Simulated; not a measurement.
# Calculations on Si2H5OF

### Relaxation

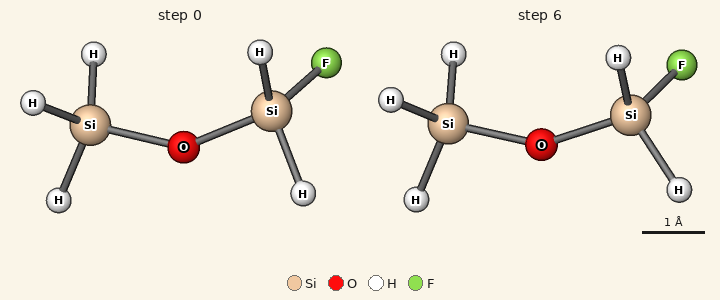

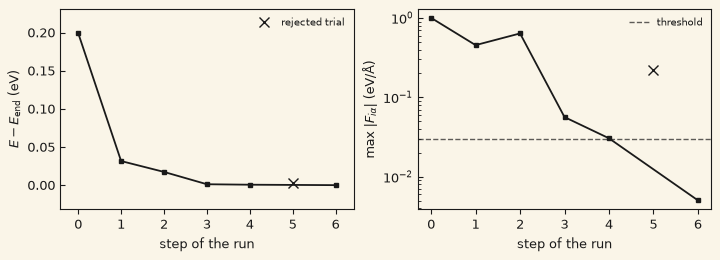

First and last geometry of a relaxation of Si2H5OF, with the history of the run. A ball-and-stick model, seen from a free direction.

The run was meant to prepare an end point of a later path (reaction) calculation, from a guessed geometry; whether the relaxed structure still is that end point isn't judged here.

These are results of RKS PBE0/def2-SVP, not measurements.

Input
```yaml
crystal:
  periodic: [false, false, false]
  atoms:
    - { symbol: Si, position_ang: [0.353892, 0.041307, -0.202315] }
    - { symbol: O, position_ang: [0.371674, -0.247781, 1.423257] }
    - { symbol: Si, position_ang: [-0.519921, -0.464247, 2.812285] }
    - { symbol: H, position_ang: [-1.699092, -1.34994, 2.573466] }
    - { symbol: H, position_ang: [0.369957, -1.078224, 3.834221] }
    - { symbol: H, position_ang: [-1.004679, 0.857822, 3.307628] }
    - { symbol: H, position_ang: [1.801055, 0.128479, -0.280038] }
    - { symbol: H, position_ang: [-0.450966, 1.226978, -0.586547] }
    - { symbol: F, position_ang: [-0.241521, -1.201094, -1.048956] }
basis:
  gaussian: { orbitals: def2-SVP }
hamiltonian:
  xc: pbe0
relax:
  f_tol: 0.03
  max_steps: 50
```

Launched with:
```bash
dft run input.yaml --threads 2 --pin off --max-ram 3072MiB --backend cpu --events-out ev --progress --plain --runs-dir out
```

Q: Read the history and describe the run.

A: It converged. Over 5 accepted moves (6 points after the start) the energy falls by 0.199 eV. The largest force component goes from 1 to 0.0051 eV/Å. The line search rejected the trial step at point 5 of the run, counted from 0. The largest move after the best rigid fit is that of H7, 0.28 Å. By element the largest moves are H 0.28 Å, F 0.08 Å, Si 0.07 Å, O 0.06 Å. Among the contacts that change: Si1–H7 1.452 → 1.482 Å, Si1–O2 1.651 → 1.637 Å. Among the angles between lasting bonds that change: O2–Si1–H7 93.0° → 108.8°, H7–Si1–H8 118.6° → 113.0°, H7–Si1–F9 112.7° → 107.9°. The run took 15 s on 2 threads of Arm Neoverse V1, with other jobs on the host, peak memory 0.17 GiB.

### Relaxation

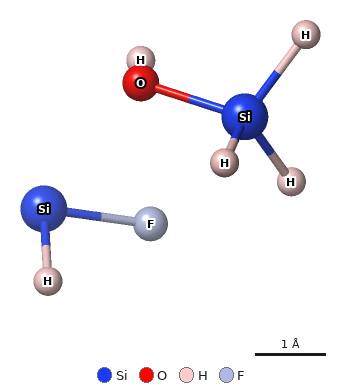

This is the input geometry for a relaxation of Si$_{2}$H$_{5}$OF. Style: ball-and-stick. Shown from a free direction.

The run was meant to prepare an end point of a later path (reaction) calculation, from a guessed geometry; whether the relaxed structure still is that end point isn't judged here.

Level of theory: RKS PBE0/def2-SVP.

Input
```yaml
crystal:
  periodic: [false, false, false]
  atoms:
    - { symbol: Si, position_ang: [0.024511, 0.259377, -1.172228] }
    - { symbol: O, position_ang: [0.935854, 0.142134, 1.535645] }
    - { symbol: Si, position_ang: [-0.155789, -0.392406, 2.710451] }
    - { symbol: H, position_ang: [-1.138416, -1.345486, 2.121261] }
    - { symbol: H, position_ang: [0.571528, -1.069019, 3.825671] }
    - { symbol: H, position_ang: [-0.830354, 0.83251, 3.213138] }
    - { symbol: H, position_ang: [1.358875, -0.560638, 0.994327] }
    - { symbol: H, position_ang: [-1.109093, 1.196289, -0.703973] }
    - { symbol: F, position_ang: [-0.676715, -1.149461, -0.691291] }
basis:
  gaussian: { orbitals: def2-SVP }
hamiltonian:
  xc: pbe0
relax:
  f_tol: 0.03
  max_steps: 50
```

Command:
```bash
dft run input.yaml --threads 2 --pin off --max-ram 3072MiB --backend cpu --events-out ev --progress --plain --runs-dir out
```

Question: What does the optimiser find from here?

Answer: Over 12 geometry steps the energy falls by 12.6 kcal/mol. The largest force component goes from 1 to 0.017 eV/Å. The largest move after the best rigid fit is that of H8, 1.00 Å. By element the largest moves are H 1.00 Å, Si 0.50 Å, O 0.46 Å, F 0.23 Å. Among the contacts that change: Si1–O2 2.860 → 2.025 Å, Si1–Si3 3.941 → 3.182 Å, O2–Si3 1.690 → 1.728 Å, O2–H7 0.983 → 0.965 Å. Among the angles between lasting bonds that change: O2–Si3–H5 110.3° → 104.0°, Si3–O2–H7 115.8° → 119.2°, H4–Si3–H6 111.2° → 113.9°. Among other motions, groups turn about O2–Si3 by about 60°.

Final geometry:

```xyz
9

Si    0.0190    0.3172   -0.6791
O     0.8323   -0.0549    1.1378
Si   -0.2932   -0.3018    2.4261
H    -1.3892   -1.1845    1.9654
H     0.5154   -0.9725    3.4896
H    -0.7502    1.0295    2.8898
H     1.6898   -0.4961    1.1715
H    -1.1426    0.8334    0.2256
F    -0.5010   -1.2571   -0.7938
```

The end point in the same view:

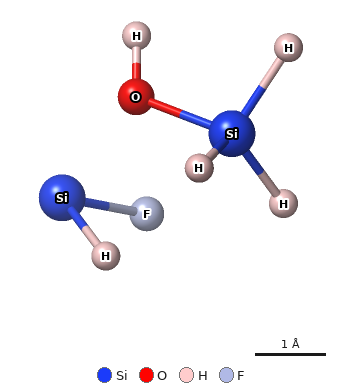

Limits of the set-up: the start holds two separate molecules, 2.7 Å apart at their closest, whose relative position is a soft coordinate and is computed without a dispersion correction.

### Path

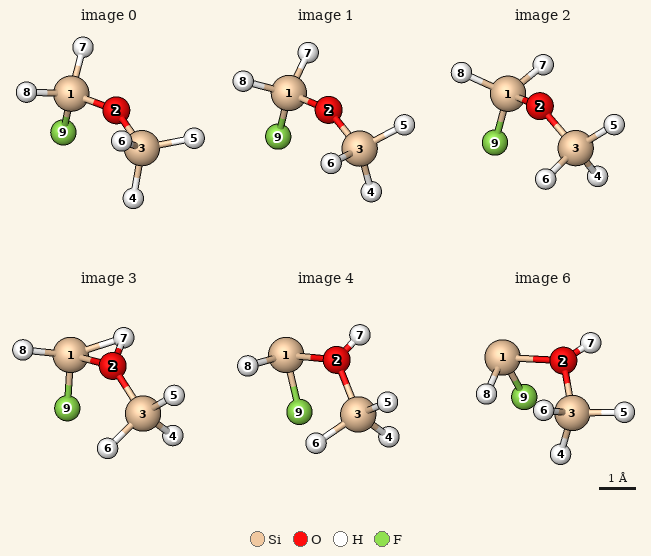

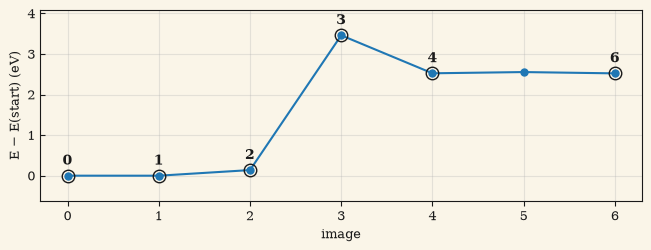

NEB run on Si₂H₅OF. Images are numbered from 0 (start) to 6 (end). The picture is a ball-and-stick view, seen from a free direction.

All numbers below come from an electronic-structure code, RKS PBE0/def2-SVP. Settings: 5 movable images; climbing image; force threshold 0.05 eV/Å; iteration limit 60; starting path through a guess of the saddle point.

**Read off the barrier and say what moves.**

Forward barrier 3.46 eV, backward barrier 0.94 eV, with image 3 at the top; the reaction energy is +2.52 eV. The path has more than one stage, and so few images may leave a stage unresolved. Breaking: Si1–H7 (1.48 → 1.65 at the top → 2.62 Å). Forming: O2–H7 (2.54 → 1.24 at the top → 0.96 Å). The band converged in 24 iterations. The largest component of the band force went from 7.9 to 0.045 eV/Å. The climbing image converged on the top of the path. Its vibrational analysis gives one imaginary mode (1491i cm⁻¹), as a transition state must have.

The run took 3.4 min on 2 threads of Arm Neoverse V1 (shared host), peak memory 0.18 GiB.
